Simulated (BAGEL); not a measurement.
# C2H5P (vinyl phosphine): HF/6-31G(d) (density fitting with qzvpp-jkfit, spherical functions)

What is the vertical electron affinity of C2H5P (vinyl phosphine) at HF/6-31G* (density fitting with qzvpp-jkfit, spherical functions)? 

The results are computed with BAGEL 1.2.2.

4 further runs of the same task are left out: 2 that didn't finish, 2 set aside as unsound or not needed.

## 1. The system as given

The species is C2H5P (8 atoms), meant as a singlet with charge 0. As SMILES, `C=CP`. The shape is that of a GFN2-xTB optimisation. This is one conformer, not always the lowest.

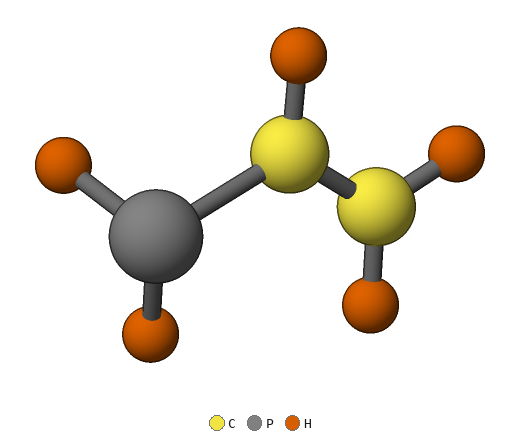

Viewed from a chosen angle; carbon yellow, phosphorus grey, hydrogen orange.

## 2. A single-point energy at HF/6-31G(d) (density fitting with qzvpp-jkfit, spherical functions)

The input, hf.json:

```json
{ "bagel" : [

{
  "title" : "molecule",
  "basis" : "6-31gs.json",
  "df_basis" : "qzvpp-jkfit",
  "angstrom" : true,
  "geometry" : [
    { "atom" : "C", "xyz" : [      -0.456890,       0.776760,      -0.845320 ] },
    { "atom" : "C", "xyz" : [      -0.293950,       0.341550,       0.393630 ] },
    { "atom" : "P", "xyz" : [       1.087320,      -0.688610,       0.969980 ] },
    { "atom" : "H", "xyz" : [       0.217390,       0.496990,      -1.639420 ] },
    { "atom" : "H", "xyz" : [      -1.271000,       1.429250,      -1.117350 ] },
    { "atom" : "H", "xyz" : [      -0.965880,       0.656190,       1.183590 ] },
    { "atom" : "H", "xyz" : [       1.393300,      -1.236320,      -0.274390 ] },
    { "atom" : "H", "xyz" : [       0.289710,      -1.775810,       1.329280 ] }
  ]
},

{
  "title" : "hf"
},

{
  "title" : "print",
  "file" : "orbitals.molden",
  "orbitals" : true
}

]}
```

The basis set 6-31G* is read from a file made from the Basis Set Exchange's data (not shown).

Launch:

```sh
BAGEL_NUM_THREADS=1 BAGEL hf.json > hf.out
```

What it wrote:

```text
* using 1 threads per process

  ===============================================================
  ===============================================================

  *** Geometry ***

  { "atom" : "C", "xyz" : [     -0.863397,      1.467864,     -1.597423 ] },
  { "atom" : "C", "xyz" : [     -0.555485,      0.645436,      0.743853 ] },
  { "atom" : "P", "xyz" : [      2.054737,     -1.301284,      1.832997 ] },
  { "atom" : "H", "xyz" : [      0.410808,      0.939175,     -3.098055 ] },
  { "atom" : "H", "xyz" : [     -2.401842,      2.700891,     -2.111485 ] },
  { "atom" : "H", "xyz" : [     -1.825249,      1.240019,      2.236661 ] },
  { "atom" : "H", "xyz" : [      2.632955,     -2.336306,     -0.518522 ] },
  { "atom" : "H", "xyz" : [      0.547473,     -3.355795,      2.511975 ] },

  Number of auxiliary basis functions:      368

  Since a DF basis is specified, we compute 2- and 3-index integrals:
    o Being stored without compression. Storage requirement is 0.009 GB

  Number of basis functions:       56
  Number of electrons      :       32

    * METHOD: MOLECULE                             0.10

  *** RHF ***

  === Nuclear Repulsion ===
    96.9476076978

      * DIIS with orbital gradients will be used.

  === RHF iteration (6-31gs.json) ===
      0       -419.24561718          0.01646053           0.02
      1       -419.31287375          0.00571092           0.02
      2       -419.32151140          0.00180847           0.02
      3       -419.32264733          0.00021290           0.02
      4       -419.32268119          0.00006230           0.02
      5       -419.32268416          0.00002419           0.02
      6       -419.32268446          0.00000840           0.02
      7       -419.32268450          0.00000381           0.02
      8       -419.32268451          0.00000091           0.02
      9       -419.32268451          0.00000026           0.02
     10       -419.32268451          0.00000008           0.02
     11       -419.32268451          0.00000003           0.02
     12       -419.32268451          0.00000001           0.02
     13       -419.32268451          0.00000000           0.02
    * SCF iteration converged.

    * Permanent dipole moment:
           (    0.318119,     0.006361,     0.246269) a.u.

    * METHOD: HF                                   0.36

    * METHOD: PRINT                                0.01

  ===============================================================
```

Run time: 0.64 s. Hardware: 1 thread of Arm Neoverse V2, shared host; peak memory 0.082 GiB.

## 3. The doublet anion, same level

The input, hf.json:

```json
{ "bagel": [

{
  "title": "molecule",
  "basis": "6-31gs.json",
  "df_basis": "qzvpp-jkfit",
  "angstrom": true,
  "geometry": [
    { "atom": "C", "xyz": [      -0.456890,       0.776760,      -0.845320 ] },
    { "atom": "C", "xyz": [      -0.293950,       0.341550,       0.393630 ] },
    { "atom": "P", "xyz": [       1.087320,      -0.688610,       0.969980 ] },
    { "atom": "H", "xyz": [       0.217390,       0.496990,      -1.639420 ] },
    { "atom": "H", "xyz": [      -1.271000,       1.429250,      -1.117350 ] },
    { "atom": "H", "xyz": [      -0.965880,       0.656190,       1.183590 ] },
    { "atom": "H", "xyz": [       1.393300,      -1.236320,      -0.274390 ] },
    { "atom": "H", "xyz": [       0.289710,      -1.775810,       1.329280 ] }
  ]
},

{ "title": "uhf", "charge": -1, "nopen": 1 },

{ "title": "print", "file": "orbitals.molden", "orbitals": true }

]}
```

The basis set 6-31G* is read from a file made from the Basis Set Exchange's data (not shown).

Launch:

```sh
BAGEL_NUM_THREADS=1 BAGEL hf.json > hf.out
```

What it wrote:

```text
* using 1 threads per process

  ===============================================================
  ===============================================================

  *** Geometry ***

  { "atom" : "C", "xyz" : [     -0.863397,      1.467864,     -1.597423 ] },
  { "atom" : "C", "xyz" : [     -0.555485,      0.645436,      0.743853 ] },
  { "atom" : "P", "xyz" : [      2.054737,     -1.301284,      1.832997 ] },
  { "atom" : "H", "xyz" : [      0.410808,      0.939175,     -3.098055 ] },
  { "atom" : "H", "xyz" : [     -2.401842,      2.700891,     -2.111485 ] },
  { "atom" : "H", "xyz" : [     -1.825249,      1.240019,      2.236661 ] },
  { "atom" : "H", "xyz" : [      2.632955,     -2.336306,     -0.518522 ] },
  { "atom" : "H", "xyz" : [      0.547473,     -3.355795,      2.511975 ] },

  Number of auxiliary basis functions:      368

  Since a DF basis is specified, we compute 2- and 3-index integrals:
    o Being stored without compression. Storage requirement is 0.009 GB

  Number of basis functions:       56
  Number of electrons      :       32

    * METHOD: MOLECULE                             0.11

  *** Open-shell HF ***

  === Nuclear Repulsion ===
    96.9476076978

      * DIIS with orbital gradients will be used.

  === UHF iteration (6-31gs.json) ===
      0       -419.02694882          0.04852447           0.04
      1       -419.15768048          0.02487951           0.04
      2       -419.18915348          0.01385841           0.04
      3       -419.20137652          0.00126025           0.04
      4       -419.20186304          0.00042615           0.04
      5       -419.20194293          0.00022099           0.04
      6       -419.20202095          0.00013448           0.04
      7       -419.20205267          0.00007421           0.04
      8       -419.20206644          0.00004353           0.04
      9       -419.20207374          0.00003179           0.04
     10       -419.20207730          0.00002149           0.04
     11       -419.20207988          0.00001580           0.04
     12       -419.20208136          0.00000825           0.04
     13       -419.20208173          0.00000363           0.04
     14       -419.20208177          0.00000206           0.04
     15       -419.20208179          0.00000104           0.04
     16       -419.20208179          0.00000039           0.04
     17       -419.20208180          0.00000018           0.04
     18       -419.20208180          0.00000012           0.04
     19       -419.20208180          0.00000004           0.04
     20       -419.20208180          0.00000003           0.04
     21       -419.20208180          0.00000002           0.04
     22       -419.20208180          0.00000001           0.04
     23       -419.20208180          0.00000001           0.04
    * SCF iteration converged.

    * S^2 (UHF) is 0.7672

    * Permanent dipole moment:
           (   -0.359322,     0.555329,    -0.368401) a.u.

    * METHOD: UHF                                  1.13

    * METHOD: PRINT                                0.01

  ===============================================================
```

Run time: 1.4 s. Hardware: 1 thread of Arm Neoverse V2, shared host; peak memory 0.082 GiB.

## 4. Summary of results

At HF/6-31G* (density fitting with qzvpp-jkfit, spherical functions):

```
                                         quantity          value
                      singlet C2H5P: total energy  -419.32268 Eh
                     singlet C2H5P: dipole moment         1.02 D
                       singlet C2H5P: HOMO energy       -9.26 eV
                       singlet C2H5P: LUMO energy        4.17 eV
                     singlet C2H5P: HOMO–LUMO gap       13.44 eV
                      doublet anion: total energy  -419.20208 Eh
                              doublet anion: ⟨S²⟩          0.767
vertical electron affinity (to the doublet anion)      -3.282 eV
```

In words: The anion lies 3.28 eV (76 kcal/mol) above the neutral: the electron isn't bound at this level, and such a value depends on the basis. Without diffuse functions anions come out too high. Hartree–Fock misses the correlation that binds many anions.
